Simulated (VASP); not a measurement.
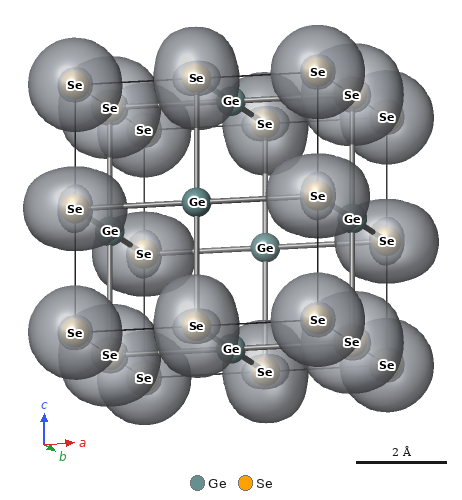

Figure. Ge$_{3}$Se$_{4}$. Isosurface of the electron localisation function at 0.75 (grey), seen at an oblique angle. Core shells and regions of very low density are left out. Sticks mark near contacts.

Space group Pm-3m; a generated structure, not necessarily the stable one.

Theory: VASP, Kohn-Sham DFT of a periodic cell, PBE, VASP PAW PBE potentials, recommended.

Q: What do the ELF domains correspond to?

A: The ELF exceeds this value in four regions wrapped around Se (the valence shell of each), counted in one cell of 7 atoms. Any copies at cell faces, edges or corners count once.

Values along some short contacts:
Ge–Se (2.81 Å): the ELF is about 0.45 at the midpoint.

Run time: the PBE single point behind this (7 atoms in its input) took 86 s of wall time on one MPI rank of Intel Xeon Platinum 8488C (Sapphire Rapids). The host was shared with other jobs, which can slow a run.
